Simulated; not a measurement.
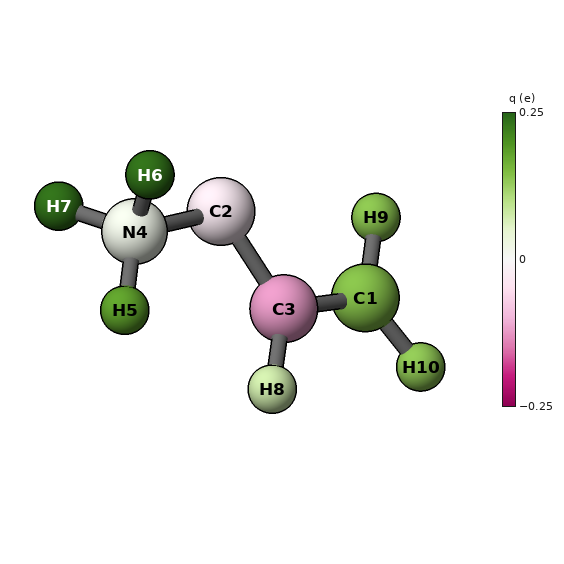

Atoms are coloured by their Mulliken charges. The species has charge +1 and is a spin singlet. The geometry was computed by an optimisation with PBE-D4/def2-SVP. No frequency run is at hand to confirm it as a minimum. Method: RKS PBE-D4/def2-SVP.

List the Mulliken charges.

```json
{"atom": "C1", "value (e)": "0.14"}
{"atom": "C2", "value (e)": "−0.03"}
{"atom": "C3", "value (e)": "−0.12"}
{"atom": "N4", "value (e)": "0.02"}
{"atom": "H5", "value (e)": "0.18"}
{"atom": "H6", "value (e)": "0.23"}
{"atom": "H7", "value (e)": "0.23"}
{"atom": "H8", "value (e)": "0.07"}
{"atom": "H9", "value (e)": "0.14"}
{"atom": "H10", "value (e)": "0.13"}
```

Mulliken values depend strongly on the basis set and can even reverse the polarity of a bond.

Cost: the run behind this (10 atoms in its input) took 8 s on 2 threads of AMD EPYC 9R45. Command: `dft run in.yaml --threads 2 --pin off --events-out ev --progress --plain --max-ram 4352MiB`. The host was shared, so the time is rough. The program was a development build.
